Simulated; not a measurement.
## Ge wire along [110], 2 atoms a period, H-terminated: decay constant κ against energy, fitted and tested on a withheld row

System: Ge wire along [110], 2 atoms a period, H-terminated, 4 H and 2 Ge in the cell. Cell as run: a = 10.041, b = 9.347, c = 4.064 Å, angles 90.0, 90.0, 90.0°, 6 atoms. From the study “A defect in a wire: Ge wire along [110], 2 atoms a period, H-terminated, divacancy of Ge and Ge”.

Method: DFT PBE, plane waves, PAW; channels and complex bands of a perfect wire. Settings shared by all rows: cutoff 350 eV, 1×1×20 k-mesh, smearing width 0.05 eV, PAW set soft 2. The program's warnings: cutoff below recommended. With divacancy of Ge and Ge the wire is cut, so that conductance is tunnelling through vacuum and no measure of the defect's scattering. A cutoff under the files' recommended one was taken to save time; its effect on T(E) was not tested here. The cutoff lies under the value recommended for these files.

Slowest decaying state at some of the energies solved, at one transverse wavevector; energies from the Fermi level. the slowest values at each energy, most degenerate partners merged, listed up to 1.500000 1/A.

Results; the value marked ? is withheld:

| energy (eV) | decay constant κ (Å⁻¹) |
| --- | --- |
| -1.26 | ? |
| -0.98 | 0.11494 |
| -0.7 | 0.13334 |
| -0.42 | 0.14308 |
| -0.14 | 0.14653 |
| 0.14 | 0.14463 |
| 0.42 | 0.13755 |
| 0.7 | 0.12475 |
| 0.98 | 0.10447 |
| 1.26 | 0.07083 |

Q: Choose a law, fit it, and give the withheld decay constant κ (energy = -1.26 eV).

**Law.** In the two-band (Franz) model the evanescent state joins a valence and a conduction edge, with κ² ∝ (E − E_v)(E_c − E), a parabola in energy. In symbols, κ² = c0 + c1 E + c2 E², with decay constant κ in Å⁻¹.

**Fit.** Least squares on 9 rows gives c0 = 0.0213128, c1 = -0.001277 and c2 = -0.0094145.

| energy (eV) | κ² | computed | fit | computed − fit |
| --- | --- | --- | --- | --- |
| -0.98 | 0.01321 | 0.11494 | 0.116287 | -0.001347 |
| -0.7 | 0.01778 | 0.13334 | 0.132641 | 0.000699 |
| -0.42 | 0.02047 | 0.14308 | 0.142086 | 0.000994 |
| -0.14 | 0.02147 | 0.14653 | 0.145969 | 0.000561 |
| 0.14 | 0.02092 | 0.14463 | 0.144739 | -0.000109 |
| 0.42 | 0.01892 | 0.13755 | 0.138260 | -0.000710 |
| 0.7 | 0.01556 | 0.12475 | 0.125721 | -0.000971 |
| 0.98 | 0.01091 | 0.10447 | 0.104975 | -0.000505 |
| 1.26 | 0.00502 | 0.07083 | 0.068973 | 0.001857 |

The parabola vanishes at -1.57 and 1.44 eV, the two band edges that this loop joins in the model, and peaks at -0.0678 eV with κ = 0.146 Å⁻¹.

**Prediction.** At energy = -1.26 eV, the fit gives κ² = 0.00798, so the law predicts 0.089305 Å⁻¹. The computed value is 0.08085 Å⁻¹, 0.008455 below the prediction (9.5 % of it). The row lies beyond the fitted rows, so this is an extrapolation.

So the prediction fails: the law follows the fitted rows but not this one.

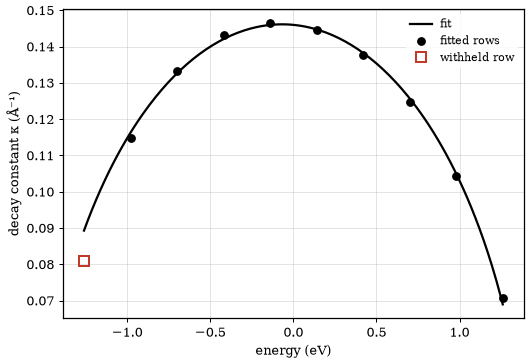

The rows, the fitted law and the withheld row.

Measured cost: 81 s on 4 threads of Arm Neoverse V1, shared host (SCF and transmission, PBE, GeH2, 6 atoms, k-mesh 1×1×20, cutoff 350 eV).

[Hosts, paths, dates, database ids (printed as entryN), source tags and the programs' standing remarks are cut or masked in the printed files.]
